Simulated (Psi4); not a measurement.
**Property calculation of SbH₃**

- system: SbH₃
- method: SCAN/def2-TZVPD, RKS, core potentials def2 (Psi4 1.11)

The geometry comes from this level: PBE0-D4/def2-TZVP.

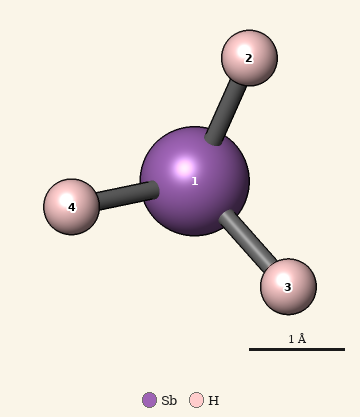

*The structure as given in the input (ball-and-stick view, seen on its broad side; atoms are numbered from 1 in the order of the input). Sticks mark near contacts.*

Bond lengths as drawn: H–Sb 1.71 Å.

### The input (h3sb.dat)
```
memory 1600 mb

molecule geom {
  0 1
  Sb     0.456300    -0.309800    -0.464500
  H      0.843900     0.072200     1.153900
  H     -1.039100    -0.984400     0.008900
  H     -0.261000     1.221900    -0.698300
  symmetry c1
}

set globals {
  basis def2-TZVPD
  puream true
  scf_type pk
  dft_radial_points 99
  dft_spherical_points 590
}

E, wfn = energy("scan", return_wfn=True)
oeprop(wfn, "DIPOLE", "QUADRUPOLE", "MULLIKEN_CHARGES", "LOWDIN_CHARGES")
```

Run on 1 thread of Intel Xeon @ 2.50GHz (Skylake/Cascade Lake), 16 GiB of memory available, shared host.

Launch command:
```bash
psi4 -i h3sb.dat -o h3sb.out -n 1
```

### What the program printed
```
Psi4 1.11 release

   => Loading Basis Set <=

    Name: DEF2-TZVPD
    Role: ORBITAL
    Keyword: BASIS

    !!!  WARNING: ECP capability is in beta. Please check occupations closely.  !!!

         ---------------------------------------------------------
                                   SCF
                              RKS Reference
                        1 Threads,   1525 MiB Core
         ---------------------------------------------------------

  ==> Geometry <==

    Molecular point group: c1
    Full point group: C1

    Geometry (in Angstrom), charge = 0, multiplicity = 1:

       Center              X                  Y                   Z               Mass
    ------------   -----------------  -----------------  -----------------  -----------------
         SB           0.014842425017    -0.010076844468    -0.015109980649   120.903812000000
         H            0.402442425017     0.371923155532     1.603290019351     1.007825032230
         H           -1.480557574983    -0.684676844468     0.458290019351     1.007825032230
         H           -0.702457574983     1.521623155532    -0.248909980649     1.007825032230

  Running in c1 symmetry.

  Rotational constants: A =      2.93877  B =      2.93871  C =      2.80028 [cm^-1]
  Rotational constants: A =  88102.14835  B =  88100.20585  C =  83950.32650 [MHz]
  Nuclear repulsion =   22.034308890304267

  Charge       = 0
  Multiplicity = 1
  Electrons    = 26
  Nalpha       = 13
  Nbeta        = 13

  ==> Algorithm <==

  SCF Algorithm Type is PK.
  DIIS enabled.
  MOM disabled.
  Fractional occupation disabled.
  Guess Type is SAD.
  Energy threshold   = 1.00e-06
  Density threshold  = 1.00e-06
  Integral threshold = 1.00e-12

  ==> Primary Basis <==

  Basis Set: DEF2-TZVPD
    Blend: DEF2-TZVPD
    Number of shells: 33
    Number of basis functions: 83
    Number of Cartesian functions: 93
    Spherical Harmonics?: true
    Max angular momentum: 3

  Core potential: DEF2-TZVPD
    Number of shells: 4
    Number of ECP primitives: 18
    Number of ECP core electrons: 28
    Max angular momentum: 3

  ==> DFT Potential <==

   => LibXC <=

    Version 7.1.2

   => Composite Functional: SCAN <=

    Deriv               =              1
    GGA                 =           TRUE
    Meta                =           TRUE

    Exchange Hybrid     =          FALSE
    MP2 Hybrid          =          FALSE

   => Exchange Functionals <=

    1.0000   XC_MGGA_X_SCAN

   => Correlation Functionals <=

    1.0000   XC_MGGA_C_SCAN

   => LibXC Density Thresholds  <==

    XC_MGGA_C_SCAN:  1.00E-15
    XC_MGGA_X_SCAN:  1.00E-15

   => Molecular Quadrature <=

    Radial Scheme          =       TREUTLER
    Pruning Scheme         =           NONE
    Nuclear Scheme         =       TREUTLER

    Blocking Scheme        =         OCTREE
    BS radius alpha        =              1
    Pruning alpha          =              1
    Radial Points          =             99
    Spherical Points       =            590
    Total Points           =         224664
    Total Blocks           =           1676
    Max Points             =            256
    Max Functions          =             83
    Weights Tolerance      =       1.00E-15

  ==> Integral Setup <==

  Using in-core PK algorithm.
   Calculation information:
      Number of atoms:                   4
      Number of AO shells:              33
      Number of primitives:             52
      Number of atomic orbitals:        93
      Number of basis functions:        83

      Integral cutoff                 1.00e-12
      Number of threads:                 1

  Performing in-core PK
  Using 12155682 doubles for integral storage.
  We computed 157641 shell quartets total.
  Whereas there are 157641 unique shell quartets.

  ==> DiskJK: Disk-Based J/K Matrices <==

    J tasked:                  Yes
    K tasked:                   No
    wK tasked:                  No
    Memory [MiB]:              362
    Schwarz Cutoff:          1E-12

  Cached 50.0% of DFT collocation blocks in 0.622 [GiB].

  Minimum eigenvalue in the overlap matrix is 1.5636012120E-03.
  Reciprocal condition number of the overlap matrix is 2.5643074812E-04.
    Using symmetric orthogonalization.

  ==> Pre-Iterations <==

  SCF Guess: Superposition of Atomic Densities via on-the-fly atomic UHF (no occupation information).

   -------------------------
    Irrep   Nso     Nmo
   -------------------------
     A         83      83
   -------------------------
    Total      83      83
   -------------------------

  ==> Iterations <==

                        Total Energy        Delta E     RMS |[F,P]|

   @RKS iter SAD:  -240.58422086642656   -2.40584e+02   0.00000e+00
   @RKS iter   1:  -241.72827670264820   -1.14406e+00   1.09800e-02 DIIS/ADIIS
   @RKS iter   2:  -241.69794122878145    3.03355e-02   1.31782e-02 DIIS/ADIIS
   @RKS iter   3:  -242.10590405512269   -4.07963e-01   7.22592e-04 DIIS/ADIIS
   @RKS iter   4:  -242.10667026728399   -7.66212e-04   5.62518e-04 DIIS/ADIIS
   @RKS iter   5:  -242.10754106673051   -8.70799e-04   3.85872e-05 DIIS
   @RKS iter   6:  -242.10754907862560   -8.01190e-06   1.57940e-05 DIIS
   @RKS iter   7:  -242.10755058008110   -1.50146e-06   2.41626e-06 DIIS
   @RKS iter   8:  -242.10755060833822   -2.82571e-08   1.13764e-06 DIIS
   @RKS iter   9:  -242.10755061268404   -4.34582e-09   1.70823e-07 DIIS
  Energy and wave function converged.

  ==> Post-Iterations <==

   Electrons on quadrature grid:
      Ntotal   =   25.9999998843 ; deviation = -1.157e-07

    Orbital Energies [Eh]
    ---------------------

    Doubly Occupied:

       1A     -5.661415     2A     -3.881382     3A     -3.881376
       4A     -3.875763     5A     -1.234776     6A     -1.234773
       7A     -1.230230     8A     -1.230229     9A     -1.227382
      10A     -0.551312    11A     -0.319393    12A     -0.319309
      13A     -0.249409

    Virtual:

      14A     -0.025520    15A     -0.025470    16A      0.000860
      17A      0.080152    18A      0.080660    19A      0.080688
      20A      0.115261    21A      0.115284    22A      0.129970
      23A      0.134712    24A      0.175679    25A      0.175708
      26A      0.233388    27A      0.233429    28A      0.258466
      29A      0.261132    30A      0.279632    31A      0.279667
      32A      0.328637    33A      0.328682    34A      0.337431
      35A      0.403781    36A      0.403834    37A      0.432424
      38A      0.467821    39A      0.470277    40A      0.470354
      41A      0.553648    42A      0.553719    43A      0.578162
      44A      0.763227    45A      0.795989    46A      0.805155
      47A      0.805243    48A      0.892632    49A      0.920168
      50A      0.920177    51A      1.080085    52A      1.080305
      53A      1.086700    54A      1.329159    55A      1.329217
      56A      1.351423    57A      1.351575    58A      1.367685
      59A      1.655210    60A      1.671717    61A      1.671824
      62A      1.825224    63A      1.841446    64A      1.841702
      65A      2.100174    66A      2.333378    67A      2.333420
      68A      2.354007    69A      2.437178    70A      2.475236
      71A      2.475450    72A      2.475557    73A      2.629487
      74A      2.629528    75A      2.786406    76A      2.861834
      77A      2.862116    78A      3.809469    79A     39.287666
      80A     39.331363    81A     39.331381    82A     40.320628
      83A    112.973040

    Final Occupation by Irrep:
              A
    DOCC [    13 ]
    NA   [    13 ]
    NB   [    13 ]

  @RKS Final Energy:  -242.10755061268404

   => Energetics <=

    Nuclear Repulsion Energy =             22.0343088903042670
    One-Electron Energy =                -465.6593936453498372
    Two-Electron Energy =                 222.0431422428063968
    DFT Exchange-Correlation Energy =     -20.5256081004448596
    Empirical Dispersion Energy =           0.0000000000000000
    VV10 Nonlocal Energy =                  0.0000000000000000
    Total Energy =                       -242.1075506126840367

Computation Completed

Properties will be evaluated at   0.000000,   0.000000,   0.000000 [a0]

Properties computed using the SCF density matrix

 Multipole Moments:

 ------------------------------------------------------------------------------------
     Multipole            Electronic (a.u.)      Nuclear  (a.u.)        Total (a.u.)
 ------------------------------------------------------------------------------------

 L = 1.  Multiply by 2.5417464519 to convert [e a0] to [Debye]
 Dipole X            :          2.7965431           -2.7196881            0.0768551
 Dipole Y            :         -1.8990831            1.8464553           -0.0526278
 Dipole Z            :         -2.8467860            2.7687143           -0.0780717
 Magnitude           :                                                    0.1215384

 ------------------------------------------------------------------------------------

	total time  =         17 seconds =       0.28 minutes

Properties will be evaluated at   0.000000,   0.000000,   0.000000 [a0]
OEProp: No title given, name of density matrix used for the following properties is 'SCF density'

 Multipole Moments:

 ------------------------------------------------------------------------------------
     Multipole            Electronic (a.u.)      Nuclear  (a.u.)        Total (a.u.)
 ------------------------------------------------------------------------------------

 L = 1.  Multiply by 2.5417464519 to convert [e a0] to [Debye]
 Dipole X            :          2.7965431           -2.7196881            0.0768551
 Dipole Y            :         -1.8990831            1.8464553           -0.0526278
 Dipole Z            :         -2.8467860            2.7687143           -0.0780717
 Magnitude           :                                                    0.1215384

 L = 2.  Multiply by 1.3450342976 to convert [e a0^2] to [Debye ang]
 Quadrupole XX       :        -31.4085791           10.1865486          -21.2220305
 Quadrupole XY       :          0.0968297            0.3252006            0.4220302
 Quadrupole XZ       :          0.1439115            0.4870850            0.6309965
 Quadrupole YY       :        -31.3333736           10.4445852          -20.8887885
 Quadrupole YZ       :         -0.0974025           -0.3311272           -0.4285297
 Quadrupole ZZ       :        -31.4139574           10.1695926          -21.2443647
 Traceless XX        :         -0.0232757           -0.0803602           -0.1036359
 Traceless YY        :          0.0519297            0.1776764            0.2296061
 Traceless ZZ        :         -0.0286540           -0.0973162           -0.1259702

 ------------------------------------------------------------------------------------
  Mulliken Charges: (a.u.)
   Center  Symbol    Alpha    Beta     Spin     Total
       1    SB    11.44907 11.44907  0.00000  0.10186
       2     H     0.51686  0.51686  0.00000 -0.03372
       3     H     0.51674  0.51674  0.00000 -0.03347
       4     H     0.51734  0.51734  0.00000 -0.03467

   Total alpha = 13.00000, Total beta = 13.00000, Total charge =  0.00000

  Lowdin Charges: (a.u.)
   Center  Symbol    Alpha    Beta     Spin     Total
       1    SB    11.17431 11.17431  0.00000  0.65137
       2     H     0.60855  0.60855  0.00000 -0.21711
       3     H     0.60852  0.60852  0.00000 -0.21705
       4     H     0.60861  0.60861  0.00000 -0.21722

  Total alpha = 13.00000, Total beta = 13.00000, Total charge =  0.00000

    Psi4 run time: 0:00:17.78
```

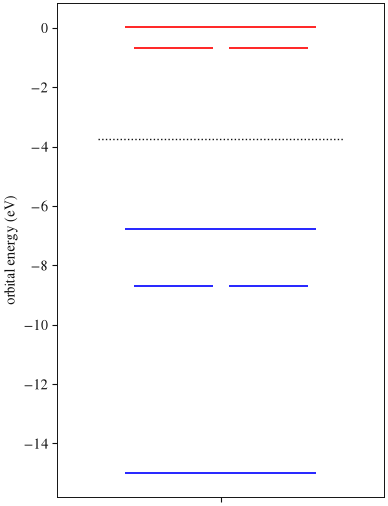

*Orbital energies near the frontier; the dotted line parts filled from empty levels, and levels within 0.02 eV of each other stand side by side.*

Highest filled −6.79 eV, lowest empty −0.69 eV, 6.10 eV apart.

### Summary

| quantity | value |
| --- | --- |
| outcome | converged |
| total energy | −242.107551 hartree |
| basis functions | 83 |
| HOMO | −6.79 eV |
| LUMO | −0.69 eV |
| dipole moment | 0.31 D |
| wall time | 19 s |
| peak memory | 0.95 GiB |
